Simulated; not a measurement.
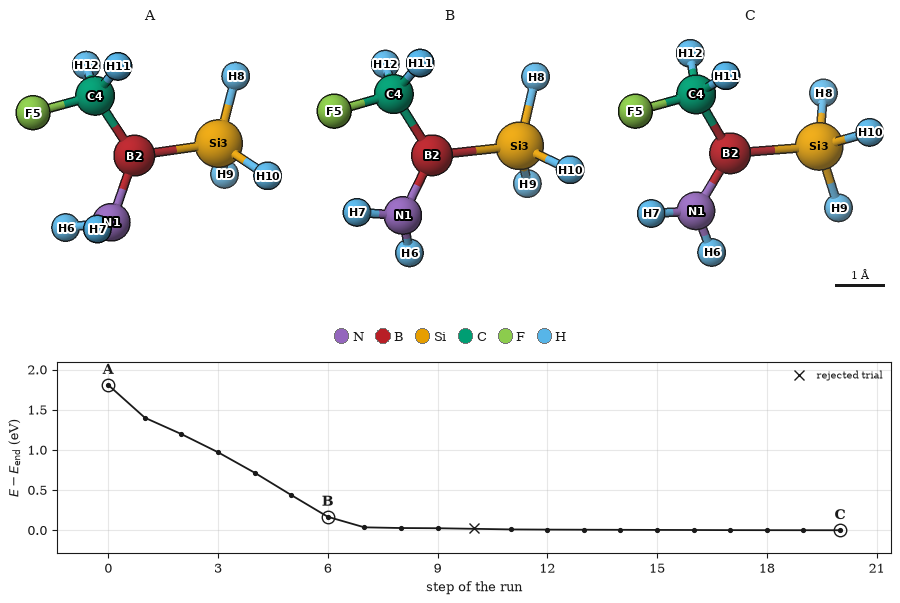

Frames of a relaxation of CH₇BFNSi (coarse preliminary run), marked on the history of the run. A ball-and-stick model, seen at a tilt.

The start comes from a force field.

All numbers below come from an electronic-structure code, RKS PBE-D4/def2-SVP.

Input
```yaml
crystal:
  periodic: [false, false, false]
  atoms:
    - {symbol: N, position_ang: [0.009200, 1.723400, 0.078300]}
    - {symbol: B, position_ang: [-0.030500, 0.244900, -0.014400]}
    - {symbol: Si, position_ang: [0.945000, -0.764300, 1.287200]}
    - {symbol: C, position_ang: [-0.750200, -0.510900, -1.161300]}
    - {symbol: F, position_ang: [-1.467000, 0.371200, -2.003200]}
    - {symbol: H, position_ang: [-1.036700, 2.084400, 0.146400]}
    - {symbol: H, position_ang: [0.350800, 2.134000, -0.839100]}
    - {symbol: H, position_ang: [0.879100, -2.185800, 1.014300]}
    - {symbol: H, position_ang: [0.459300, -0.457500, 2.686300]}
    - {symbol: H, position_ang: [2.398100, -0.383000, 1.254400]}
    - {symbol: H, position_ang: [-0.124000, -1.125700, -1.737500]}
    - {symbol: H, position_ang: [-1.556100, -1.186000, -0.677400]}
basis:
  gaussian: {orbitals: def2-SVP}
hamiltonian: {xc: pbe, dispersion: d4}
relax: {f_tol: 0.03, max_steps: 200}
```

Command:
```bash
dft run in.yaml --threads 4 --pin off --events-out ev --progress --plain --max-ram 10444MiB
```

**Describe the path.**

The atom that moves furthest after the best rigid fit is H7 (1.31 Å). By element the largest moves are H 1.31 Å, N 0.46 Å, F 0.35 Å, C 0.30 Å, Si 0.10 Å, B 0.10 Å. Near-neighbour distances that change, for instance: B2–Si3 1.914 → 2.030 Å, N1–H6 1.109 → 1.020 Å, N1–B2 1.482 → 1.395 Å, C4–H11 1.050 → 1.116 Å. Bond angles that change, for instance: B2–N1–H6 107.7° → 125.4°, H6–N1–H7 103.3° → 114.9°, B2–N1–H7 109.9° → 119.7°. Among other motions, groups turn about B2–Si3 by about 55°. Over 19 accepted moves (20 points after the start) the energy falls by 1.808 eV. Largest force component: 3.1 eV/Å at the start, 0.023 eV/Å at the end. The line search rejected the trial step at point 10 of the run, counted from 0. Cost: 26 s on 4 threads of Arm Neoverse V2 (shared host). From step 0 to 6: H atoms move most (1.06 Å), energy −1.641 eV. From step 6 to 20: H atoms move most (0.80 Å), energy −0.167 eV.
